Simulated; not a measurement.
# ZrTi13N14 (slab): what the fields show

Input

```
crystal:
  lattice:
    - [5.9962655045, 0.0, 0.0]
    - [0.0, 5.9962655045, 0.0]
    - [0.0, 0.0, 26.72]
  atoms:
    - { symbol: Zr, position: [0.0, 0.0, 0.2619760479] }
    - { symbol: "N", position: [0.25, 0.25, 0.2619760479] }
    - { symbol: Ti, position: [0.0, 0.5, 0.2619760479] }
    - { symbol: "N", position: [0.25, 0.75, 0.2619760479] }
    - { symbol: Ti, position: [0.5, 0.0, 0.2619760479] }
    - { symbol: "N", position: [0.75, 0.25, 0.2619760479] }
    - { symbol: Ti, position: [0.5, 0.5, 0.2619760479] }
    - { symbol: "N", position: [0.75, 0.75, 0.2619760479] }
    - { symbol: Ti, position: [0.25, 0.25, 0.3413173653] }
    - { symbol: "N", position: [0.5, 0.5, 0.3413173653] }
    - { symbol: Ti, position: [0.25, 0.75, 0.3413173653] }
    - { symbol: "N", position: [0.5, 0.0, 0.3413173653] }
    - { symbol: Ti, position: [0.75, 0.25, 0.3413173653] }
    - { symbol: "N", position: [0.0, 0.5, 0.3413173653] }
    - { symbol: Ti, position: [0.75, 0.75, 0.3413173653] }
    - { symbol: "N", position: [0.0, 0.0, 0.3413173653] }
    - { symbol: Ti, position: [0.0, 0.0, 0.4206586826] }
    - { symbol: "N", position: [0.25, 0.25, 0.4206586826] }
    - { symbol: Ti, position: [0.0, 0.5, 0.4206586826] }
    - { symbol: "N", position: [0.25, 0.75, 0.4206586826] }
    - { symbol: Ti, position: [0.5, 0.0, 0.4206586826] }
    - { symbol: "N", position: [0.75, 0.25, 0.4206586826] }
    - { symbol: Ti, position: [0.5, 0.5, 0.4206586826] }
    - { symbol: "N", position: [0.75, 0.75, 0.4206586826] }
    - { symbol: Ti, position: [0.25, 0.25, 0.5] }
    - { symbol: "N", position: [0.5, 0.5, 0.5] }
    - { symbol: Ti, position: [0.25, 0.75, 0.5] }
    - { symbol: "N", position: [0.5, 0.0, 0.5] }
    - { symbol: Ti, position: [0.75, 0.25, 0.5] }
    - { symbol: "N", position: [0.0, 0.5, 0.5] }
    - { symbol: Ti, position: [0.75, 0.75, 0.5] }
    - { symbol: "N", position: [0.0, 0.0, 0.5] }
    - { symbol: Ti, position: [0.0, 0.0, 0.5793413174] }
    - { symbol: "N", position: [0.25, 0.25, 0.5793413174] }
    - { symbol: Ti, position: [0.0, 0.5, 0.5793413174] }
    - { symbol: "N", position: [0.25, 0.75, 0.5793413174] }
    - { symbol: Ti, position: [0.5, 0.0, 0.5793413174] }
    - { symbol: "N", position: [0.75, 0.25, 0.5793413174] }
    - { symbol: Ti, position: [0.5, 0.5, 0.5793413174] }
    - { symbol: "N", position: [0.75, 0.75, 0.5793413174] }
    - { symbol: Ti, position: [0.25, 0.25, 0.6586826347] }
    - { symbol: "N", position: [0.5, 0.5, 0.6586826347] }
    - { symbol: Ti, position: [0.25, 0.75, 0.6586826347] }
    - { symbol: "N", position: [0.5, 0.0, 0.6586826347] }
    - { symbol: Ti, position: [0.75, 0.25, 0.6586826347] }
    - { symbol: "N", position: [0.0, 0.5, 0.6586826347] }
    - { symbol: Ti, position: [0.75, 0.75, 0.6586826347] }
    - { symbol: "N", position: [0.0, 0.0, 0.6586826347] }
    - { symbol: Zr, position: [0.0, 0.0, 0.7380239521] }
    - { symbol: "N", position: [0.25, 0.25, 0.7380239521] }
    - { symbol: Ti, position: [0.0, 0.5, 0.7380239521] }
    - { symbol: "N", position: [0.25, 0.75, 0.7380239521] }
    - { symbol: Ti, position: [0.5, 0.0, 0.7380239521] }
    - { symbol: "N", position: [0.75, 0.25, 0.7380239521] }
    - { symbol: Ti, position: [0.5, 0.5, 0.7380239521] }
    - { symbol: "N", position: [0.75, 0.75, 0.7380239521] }
scf:
  occupations: { method: gaussian, width: 0.1 }
output:
  forces: true
  stress: false
  eigenvalues: true
  write_density: true
  write_potential: true
  elf: true
  volumetric_format: npy
kpoints:
  mp_grid: { grid: [6, 6, 1] }
hamiltonian:
  xc: pbe
efield:
  axis: 3
  dipole_correction: true
relax:
  f_tol: 0.02
  adjacent_minimum: "off"
```

Run with:

```sh
dft run input.yaml --threads 4 --pin off --max-ram 14336MiB --backend cpu --events-out ev --progress --plain --runs-dir out
```

The fields are those of the relaxed geometry.

Computed without spin polarisation.

Level of theory: DFT PBE, scalar-relativistic, plane waves, PAW.

The density is the valence pseudo-density of a PAW calculation; it isn't the true density close to the nuclei.

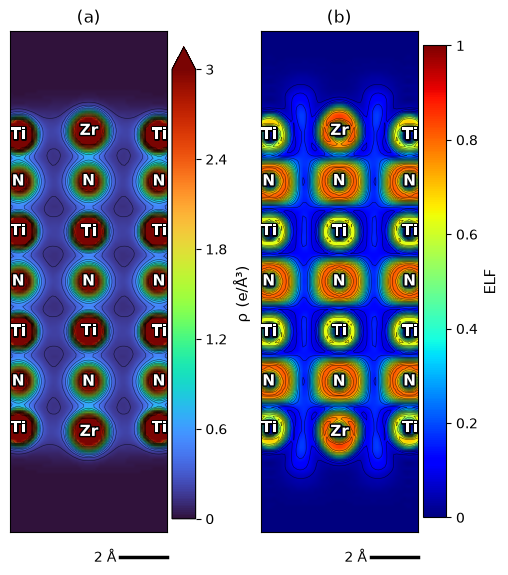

Figure 1. (a) valence charge density (pseudo); (b) electron localisation function on the (100) plane of the calculation cell, a cut from vacuum to vacuum.

Describe what can be read from this map.

- Atoms in the plane: Zr, Ti and N.
- Ti–N (1.99 Å): the density is about 0.69 e/Å³ at the midpoint; the ELF peaks at about 0.80 in the valence shell of N, 0.6 Å from its nucleus, and is about 0.25 at the midpoint (no localised pair shows between them).
- Zr–N (2.14 Å): the density is about 0.66 e/Å³ at the midpoint; the ELF peaks at about 0.80 in the valence shell of N, 0.6 Å from its nucleus, and drops to about 0.20 between the two atoms (no shared electron pair shows on this line).
- Zr–Ti (3.00 Å): ρ is about 0.21 e/Å³ halfway; the ELF is about 0.15 at the midpoint (no shared electron pair shows on this line).
- Ti–N (2.15 Å): ρ at the midpoint is about 0.47 e/Å³; the ELF peaks at about 0.80 in the valence shell of N, 0.6 Å from its nucleus, and is about 0.15 at the midpoint: no localised pair shows between them.
- The density dies away to nearly zero in the vacuum.
- The features right at Zr and Ti lie inside the PAW spheres, where the map follows smoothed inner orbitals and isn't to be read closely.

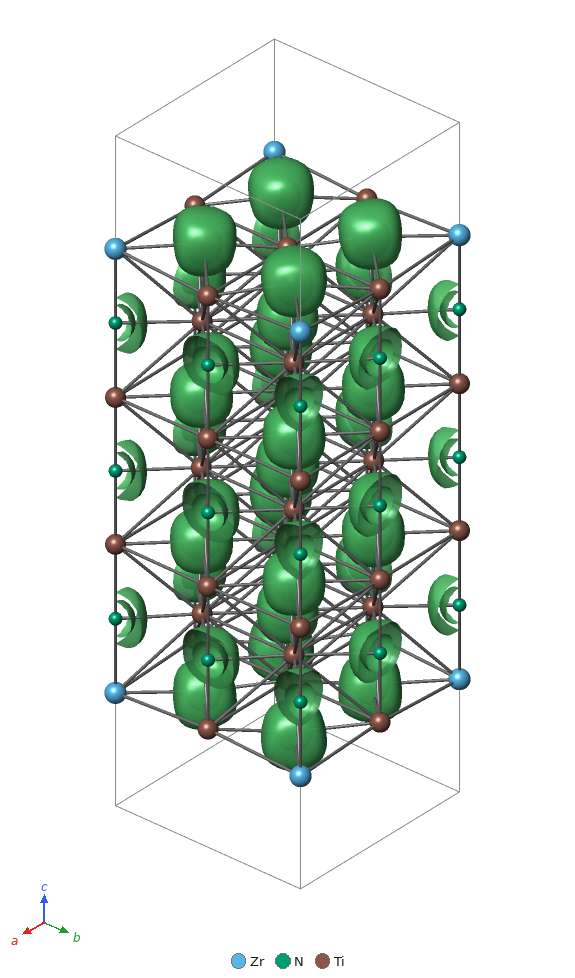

Figure 2. Isosurface of the electron localisation function at 0.75 (green), seen at an oblique angle. Core shells and regions of very low density are left out. Sticks mark near contacts.

Describe the localisation domains.

The ELF exceeds this value in 28 regions wrapped around N (the valence shell of each), counted in one cell of 56 atoms. Counts are for one cell; the picture repeats the cell along the surface.

Does the calculation give a band gap?

It is metallic or semimetallic at this level of theory: no gap opens.

Timing: the PBE relaxation behind this (56 atoms in its input) took 11 min of wall time on 4 threads of Intel Xeon Platinum 8259CL (Skylake/Cascade Lake), with a peak memory of 6 GiB. The host was shared, and the program was a development build.
